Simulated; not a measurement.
# Gap against strain: armchair GaN nanoribbon (N = 3, H edges)

**Method.** Plane waves with PAW datasets, PBE, Fermi-Dirac smearing of 0.05 eV, no spin-orbit coupling. The period is scaled from its relaxed value of 5.595 Å and the atoms relax, within the symmetry of the start, at each strain ε (in %); gaps, in eV, are read on a band path.

```tsv
period (Å)	energy (eV a cell)	place of the conduction minimum (Γ = 0, Z = 1)	ε	gap
5.371	+0.085	0.00	−4	3.67
5.595	0.000	0.00	0	3.636
5.707	+0.020	0.00	2	3.591
5.819	+0.082	0.00	4	3.526
5.930	+0.186	0.00	6	3.436
```

One run is withheld: period (Å) = 5.483, with ε = −2. Fit a straight line gap = a + b × ε to the 5 rows shown and predict it.

**Fit.** The means are 1.6 for ε and 3.572 for gap. The sum of products of deviations is −1.354 and the sum of squares in ε is 59.2, so b = −1.354 / 59.2 = −0.02288 and a = 3.572 − (−0.02288) × 1.6 = 3.608. The residuals' standard deviation, with 3 degrees of freedom, is σ = 0.036.

**Prediction.** gap = 3.608 + (−0.02288) × −2 = 3.654. The run gave 3.662, so the prediction less the run is −0.0077. The standard error of a prediction there, σ√(1 + 1/5 + (−2 − 1.6)²/59.2), is 0.042, and the miss is 0.18 times that, for a point between the fitted rows. With so few rows σ is itself uncertain.

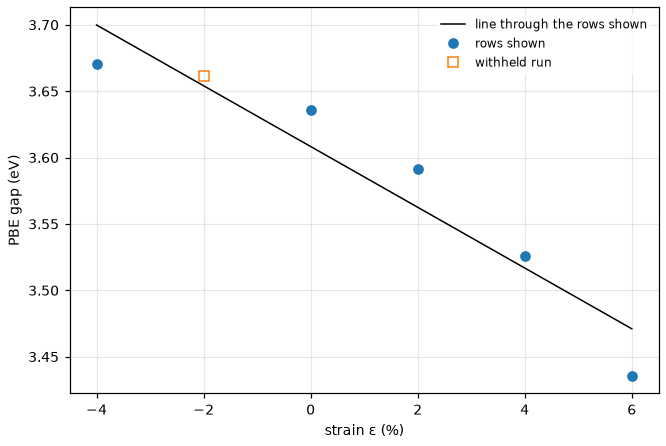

The fitted line, the rows shown and the withheld run.

The gap narrows at every step from compression to tension.

**Limits.** Kohn-Sham gaps of a wire among periodic images, which in a check on one flat ribbon (7 Å apart) lowered the gap by 0.2 eV and flattened the slope; the slope b × 100 is a mean deformation potential of the gap, in eV per unit strain. Between neighbouring runs it lies between −4.5 and −0.4 eV, so a bend, a kink or scatter between runs makes one line a rough account. The unstrained row comes from a denser mesh than the others, which shifts its energy a little. Series of this kind are told only where this holds: a gap at every strain (compound wires with polar facets were set aside first). 88 of 101 did.

Wall times in the study that this comes from, which may hold more runs than are used here (PBE, Ga3H4N3, 10 atoms, cutoff 420 eV), all on 4 threads of Arm Neoverse N1, shared host:

| run | k-mesh | runs | wall time |
| --- | --- | --- | --- |
| cell relaxation | 1×1×15 | 1 | 35 s |
| SCF, bands and DOS | 1×1×15 | 1 | 42 s |
| relaxation of atoms and bands | 1×1×12 | 1 | 57 s |
| relaxation of atoms and bands | 1×1×11 | 4 | 49 to 53 s each |

[Logs are printed without paths, hosts, clocks, repeated set-up lines and the standing remarks that a program may print on its own settings, such as how far it seeks lower states.]
